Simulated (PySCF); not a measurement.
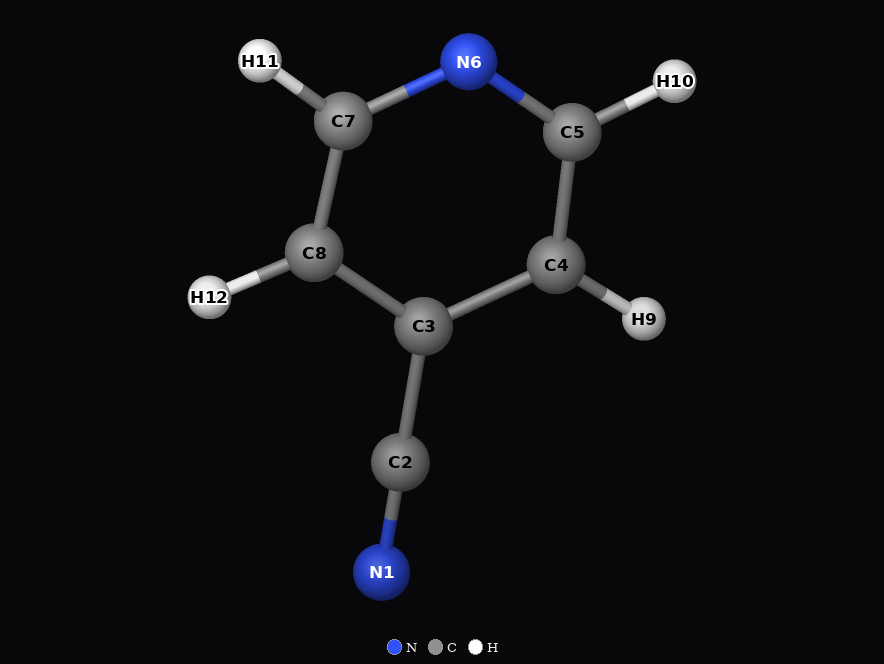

The geometry was computed by an optimisation with PBE0-D3(BJ)/def2-SVP. No frequency run is at hand to confirm it as a minimum. Properties computed with delta-SCF UKS SCAN, pcX-2 on the ionised atom, pcseg-1 elsewhere, spin-free X2C (PySCF 2.14.0).

Give the core-electron binding energies (to vacuum) of N1 1s, C2 1s, C3 1s, C4 1s, C5 1s, N6 1s.

| atom | level | binding energy (eV) |
| --- | --- | --- |
| N1 | 1s | 405.2 |
| C2 | 1s | 292.6 |
| C3 | 1s | 292.5 |
| C4 | 1s | 291.4 |
| C5 | 1s | 292.0 |
| N6 | 1s | 405.2 |

Run time: the PySCF run behind this (12 atoms in its input) took 70 s on one thread (processor not recorded).
